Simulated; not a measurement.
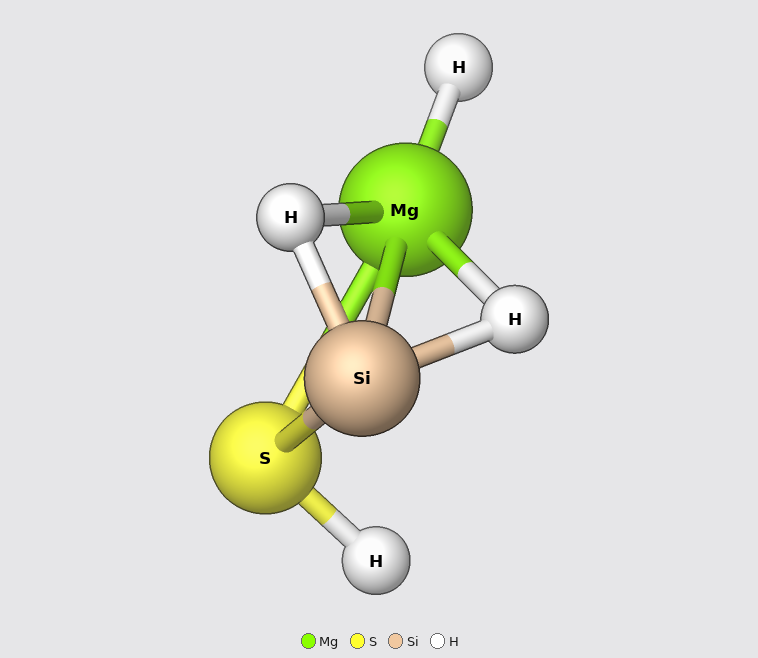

Computed geometry: PBE0-D4/def2-TZVP optimisation. No frequency run is at hand to confirm it as a minimum. Level of theory: RKS PBE0-D4/def2-TZVPP.

What does the calculation give?

The species is H4MgSSi.
- HOMO energy (Kohn–Sham orbital): −6.69 eV
- LUMO energy (Kohn–Sham orbital): −0.93 eV
- HOMO–LUMO gap: 5.75 eV
- dispersion correction: −14.0 kJ/mol

Run time: the PBE0-D4/def2-TZVPP run behind this (7 atoms in its input) needed 1.5 s of wall time on 2 threads of Intel Xeon 6975P-C. The host was shared, so the time is rough. The program was a development build.
